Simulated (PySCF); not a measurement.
## What a change does: excited-state calculation on Si$_{2}$N$_{2}$H$_{8}$S

System: Si$_{2}$N$_{2}$H$_{8}$S.
Method of the first run: TDDFT PBE0/def2-SVPD, vertical, gas phase, core orbitals frozen in the response (PySCF 2.14.0).

The geometry comes from this level: PBE0-D3(BJ)/def2-SVP. Text and figures count atoms from 1; the logs count them from 0 in places.

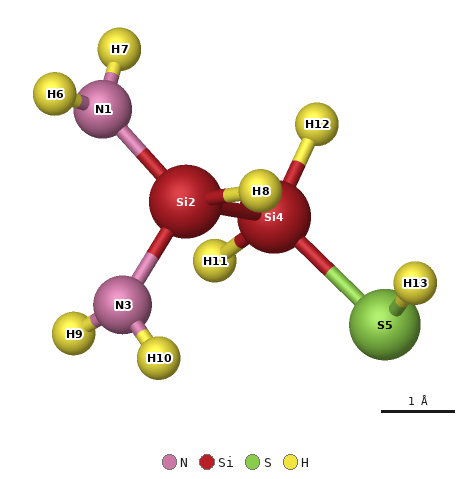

The input geometry (ball-and-stick view, seen at a tilt; atoms are numbered from 1 in the order of the input).

## The input, the first run
```
{"job": {"kind": "uv", "xc": "PBE0", "basis": "def2-SVPD", "ip": true}, "charge": 0, "multiplicity": 1}
N     -1.534708     1.268366     0.727410
Si    -0.586080    -0.130058     0.378672
N     -1.439828    -1.063568    -0.799016
Si     1.537136     0.598217    -0.323148
S      2.724102    -1.194042    -0.576235
H     -2.507482     1.164103     0.997016
H     -1.117036     2.090324     1.146971
H     -0.335202    -1.108224     1.495851
H     -1.615928    -0.664762    -1.715210
H     -1.232016    -2.053423    -0.871592
H      1.501835     1.199716    -1.692387
H      2.211930     1.587168     0.581939
H      2.398097    -1.710705     0.630058
```

The first line tells a small driver script what to run in PySCF; the rest is the geometry in Å.

Command:
```bash
OMP_NUM_THREADS=1 python <driver script> task.json out
```

Hardware: 1 CPU thread, shared host.

## Output (the first run)
```
coarse grid: 11960 points
cycle   1  E = -1090.5188639987  dE =  1.638e-01  |g| = 5.366e-01  |ddm| = 4.338e+00
cycle   2  E = -1090.4508863236  dE =  6.798e-02  |g| = 7.591e-01  |ddm| = 1.891e+00
cycle   3  E = -1090.5858681241  dE = -1.350e-01  |g| = 4.869e-02  |ddm| = 1.115e+00
cycle   4  E = -1090.5864570719  dE = -5.889e-04  |g| = 2.007e-02  |ddm| = 1.228e-01
cycle   5  E = -1090.5865702242  dE = -1.132e-04  |g| = 4.780e-03  |ddm| = 3.722e-02
cycle   6  E = -1090.5865758588  dE = -5.635e-06  |g| = 1.777e-03  |ddm| = 1.000e-02
final grid: 100560 points
cycle   7  E = -1090.6970583161  dE = -1.452e-05  |g| = 8.117e-03  |ddm| = 5.093e-02
cycle   8  E = -1090.6970431236  dE =  1.519e-05  |g| = 1.152e-02  |ddm| = 2.519e-02
cycle   9  E = -1090.6970738123  dE = -3.069e-05  |g| = 5.790e-04  |ddm| = 1.419e-02
cycle  10  E = -1090.6970738995  dE = -8.724e-08  |g| = 1.391e-04  |ddm| = 1.213e-03
cycle  11  E = -1090.6970739051  dE = -5.559e-09  |g| = 4.946e-05  |ddm| = 3.185e-04
cycle  12  E = -1090.6970739058  dE = -7.431e-10  |g| = 1.314e-05  |ddm| = 8.952e-05
converged SCF energy = -1090.6970739058

Static polarisability (au): isotropic 96.791, principal 82.119 95.436 112.818

Singlet excitations
state   eV       nm        f      main configurations
  1   5.2992    234.0   0.01371   H->L 0.96
  2   5.7700    214.9   0.00280   H->L+1 0.84
  3   5.8835    210.7   0.00985   H->L+2 0.65, H-1->L 0.20
  4   5.9974    206.7   0.03436   H-1->L 0.59, H->L+2 0.11, H->L+1 0.10
  5   6.2306    199.0   0.01048   H-2->L 0.84, H-1->L 0.09
  6   6.4149    193.3   0.00365   H-1->L+2 0.30, H->L+3 0.25, H->L+2 0.16
  7   6.4365    192.6   0.01254   H-1->L+1 0.75, H->L+3 0.12
  8   6.6872    185.4   0.00738   H-2->L+1 0.81, H->L+4 0.12
  9   6.7439    183.8   0.08800   H->L+4 0.58, H->L+3 0.24, H-2->L+1 0.12
 10   6.7837    182.8   0.07573   H-1->L+2 0.49, H->L+3 0.28, H->L+4 0.13

Triplet excitations (Tamm-Dancoff, eV): 4.8563 5.1887 5.4942 5.5978
Vertical ionisation energy (delta-SCF) = 8.5979 eV
```

The second run used a changed input.

## The two runs side by side

| quantity | the first run | the second run |
| --- | --- | --- |
| outcome | converged | converged |
| total energy (hartree) | −1090.697074 | −1090.989031 |
| HOMO (eV) | −6.85 | −6.66 |
| LUMO (eV) | −0.34 | 0.00 |
| dipole moment (D) | 2.04 | 2.51 |
| lowest excitation (eV) | 5.30 | 5.41 |
| SCF iterations | 12 | 12 |
| strongest computed line (eV) | 6.74 | 7.12 |
| basis functions | 179 | 98 |
| wall time (shared host) | 2 min | 9.4 s |

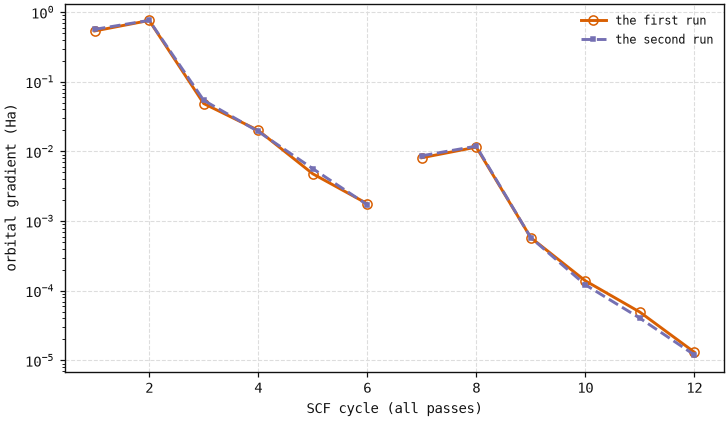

Convergence of the two runs: orbital gradient against the SCF cycle. A break in a curve parts two SCF passes (coarse and final grid). The first run takes 12 cycles in all, and the second run takes 12.

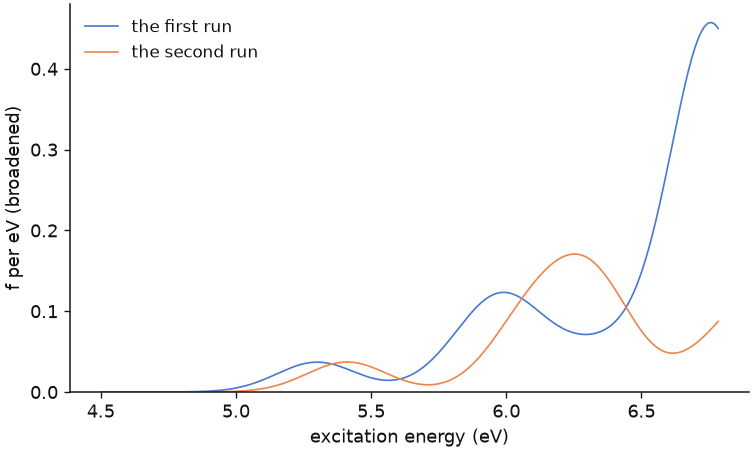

Absorption of the two runs from their computed states, each broadened by a Gaussian of 0.35 eV full width; the range ends where the shorter list of states ends.

Which change of the input explains these differences?

The change (lines with − go, lines with + come):
```diff
-"basis": "def2-SVPD"
-"ip": true
+"basis": "6-31G*"
```

The total energy of the second run is 183.2 kcal/mol lower, which measures the change of settings and not a stability. The HOMO goes from −6.85 to −6.66 eV. The LUMO goes from −0.34 to 0.00 eV. The dipole moment goes from 2.04 to 2.51 D. The lowest excitation goes from 5.30 to 5.41 eV. The strongest computed line goes from 6.74 to 7.12 eV (the strongest in each run, whichever transition that is). Diffuse functions give room to the loosely bound empty orbitals, which lowers the LUMO. The number of SCF iterations is the same. The basis functions go from 179 to 98.

## Output (the second run)
```
coarse grid: 11960 points
cycle   1  E = -1090.9837109536  dE =  2.278e-01  |g| = 5.660e-01  |ddm| = 3.207e+00
cycle   2  E = -1090.9215348617  dE =  6.218e-02  |g| = 7.615e-01  |ddm| = 1.384e+00
cycle   3  E = -1091.0592750550  dE = -1.377e-01  |g| = 5.415e-02  |ddm| = 8.816e-01
cycle   4  E = -1091.0600082535  dE = -7.332e-04  |g| = 1.934e-02  |ddm| = 9.495e-02
cycle   5  E = -1091.0601157867  dE = -1.075e-04  |g| = 5.669e-03  |ddm| = 3.182e-02
cycle   6  E = -1091.0601232865  dE = -7.500e-06  |g| = 1.717e-03  |ddm| = 6.738e-03
final grid: 100560 points
cycle   7  E = -1090.9890126376  dE = -9.937e-06  |g| = 8.663e-03  |ddm| = 1.987e-02
cycle   8  E = -1090.9889978235  dE =  1.481e-05  |g| = 1.191e-02  |ddm| = 2.141e-02
cycle   9  E = -1090.9890312588  dE = -3.344e-05  |g| = 5.794e-04  |ddm| = 1.185e-02
cycle  10  E = -1090.9890313633  dE = -1.045e-07  |g| = 1.219e-04  |ddm| = 1.004e-03
cycle  11  E = -1090.9890313675  dE = -4.120e-09  |g| = 4.047e-05  |ddm| = 2.076e-04
cycle  12  E = -1090.9890313679  dE = -4.788e-10  |g| = 1.202e-05  |ddm| = 6.389e-05
converged SCF energy = -1090.9890313679

Static polarisability (au): isotropic 76.980, principal 63.505 76.513 90.923

Singlet excitations
state   eV       nm        f      main configurations
  1   5.4107    229.1   0.01379   H->L 0.95
  2   6.0143    206.1   0.00372   H-1->L 0.51, H->L+1 0.36
  3   6.0914    203.5   0.02669   H->L+1 0.56, H-1->L 0.25, H-2->L 0.15
  4   6.2488    198.4   0.01783   H-2->L 0.76, H-1->L 0.17
  5   6.3426    195.5   0.03587   H->L+2 0.64, H-1->L+2 0.22
  6   6.7108    184.8   0.00203   H-1->L+1 0.80, H->L+2 0.09
  7   6.8347    181.4   0.02479   H-2->L+1 0.91
  8   7.1188    174.2   0.08759   H-1->L+2 0.70, H->L+2 0.21
  9   7.4425    166.6   0.02857   H->L+3 0.58, H-2->L+2 0.29
 10   7.5323    164.6   0.03946   H-3->L 0.48, H-2->L+2 0.22, H->L+4 0.12

Triplet excitations (Tamm-Dancoff, eV): 4.9392 5.4321 5.6608 5.7403
```

Hardware for the timed runs behind this: one thread of Arm Neoverse V2. The machines were shared with other jobs.
